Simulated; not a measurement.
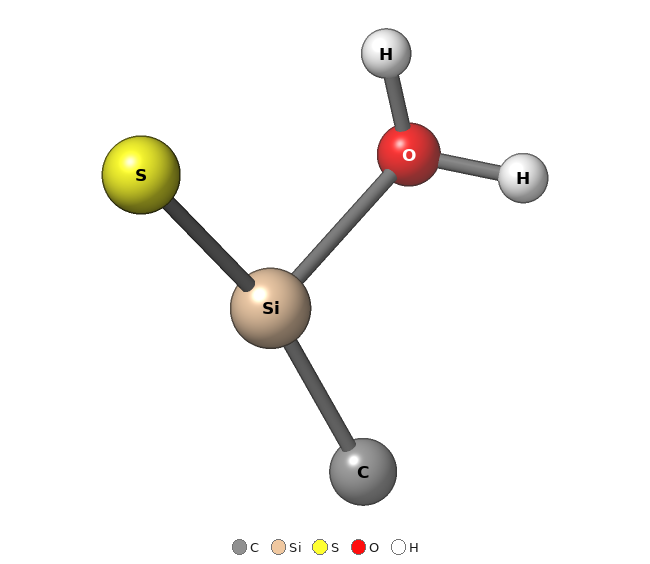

Every bond is drawn as one stick, whatever its order.

The geometry was computed by an optimisation with PBE0-D4/def2-TZVP. No frequency run is at hand to confirm it as a minimum.

Question: Give the formula.

Answer: CH₂OSSi, 6 atoms: 1 carbon, 2 hydrogen, 1 oxygen, 1 sulfur and 1 silicon.

Question: How many bonds of each kind are drawn?

Answer: 2 O–H, 1 C–Si, 1 S–Si, 1 O–Si. Sticks follow a distance rule.

More results for the same structure follow; atom numbers are the same in all pictures, views and colours differ.

Symmetry

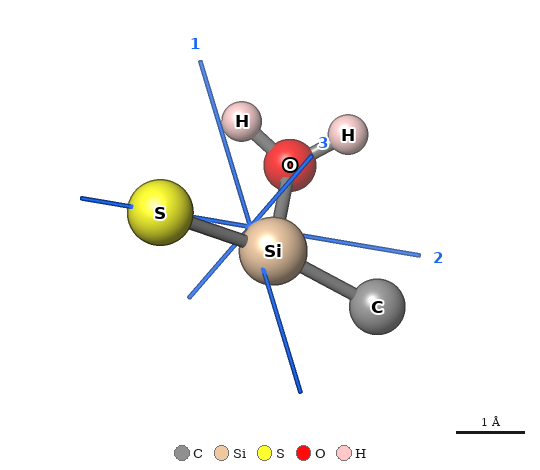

The three principal axes of inertia are drawn and numbered. Atoms fade into the background with distance from the viewer. No frequency run is at hand to confirm it as a minimum. Masses are those of the most abundant isotopes; constants are for the rigid equilibrium geometry.

Question: Which line is the a axis (least moment of inertia), which b and which c?

Answer: a is line 2, b is line 1, c is line 3; the moments are 57.5, 156, 212 u Å².

Question: Classify the rotor and give the rotational constants (cm⁻¹).

Answer: An asymmetric top (C1): A = 0.293, B = 0.108, C = 0.0795 cm⁻¹. Ray's parameter κ is −0.73, nearer the prolate limit.

Electronic properties

No frequency run is at hand to confirm it as a minimum. Properties computed with RKS PBE0-D4/def2-TZVPP.

Predict the main results.

- HOMO energy (Kohn–Sham orbital): −6.19 eV
- LUMO energy (Kohn–Sham orbital): −3.97 eV
- HOMO–LUMO gap: 2.21 eV

Dipole moment

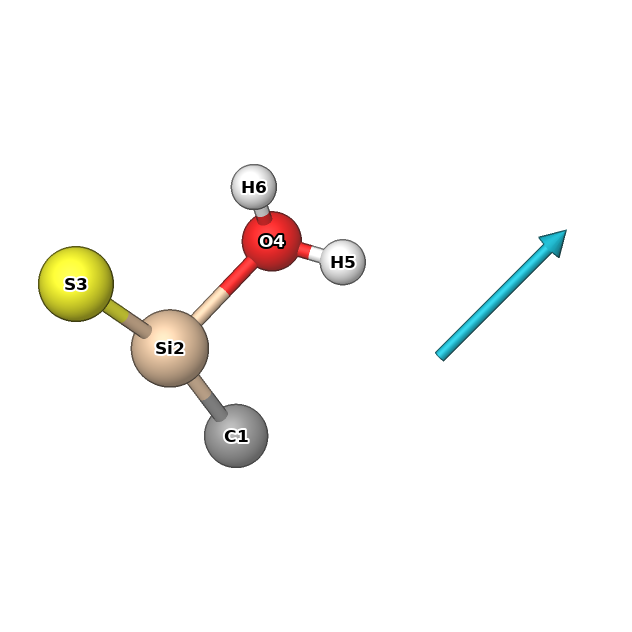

The arrow beside the molecule shows the direction of the dipole moment, from the negative to the positive end (its length means nothing). No frequency run is at hand to confirm it as a minimum. Method: RKS PBE0-D4/def2-TZVP.

Question: Estimate the dipole moment.

Answer: 4.96 D; it points from the side of C1 to the side of H5, H6 (the outermost atoms at the two ends).

Charges

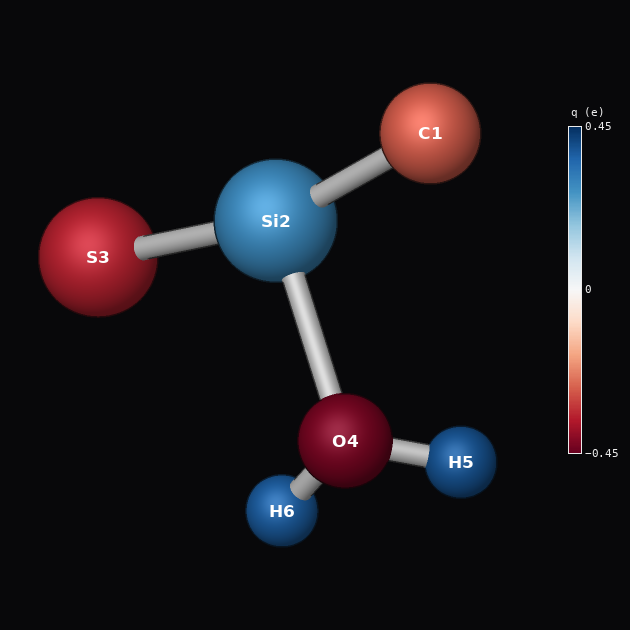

Atoms are coloured by their Mulliken charges. No frequency run is at hand to confirm it as a minimum. Level of theory: RKS PBE0-D4/def2-TZVP.

Question: Which atom carries the highest charge (most positive or least negative)?

Answer: H5 (0.39 e).

Question: And the lowest?

Answer: O4 (−0.43 e).

Give the Mulliken charges atom by atom.

```tsv
atom	value (e)
C1	−0.27
Si2	0.29
S3	−0.35
O4	−0.43
H5	0.39
H6	0.37
```

Mulliken values depend strongly on the basis set and can even reverse the polarity of a bond.

Wall times with 6 atoms in the input: PBE0-D4/def2-TZVPP, 3.8 s; PBE0-D4/def2-TZVP, 6.7 min. They ran on 2 threads of Arm Neoverse V2. Launch command: `dft run in.yaml --threads 2 --pin off --events-out ev --progress --plain --max-ram 4352MiB`. The times give a sense of scale, and aren't a controlled comparison. The hosts were shared, and the program was a development build.
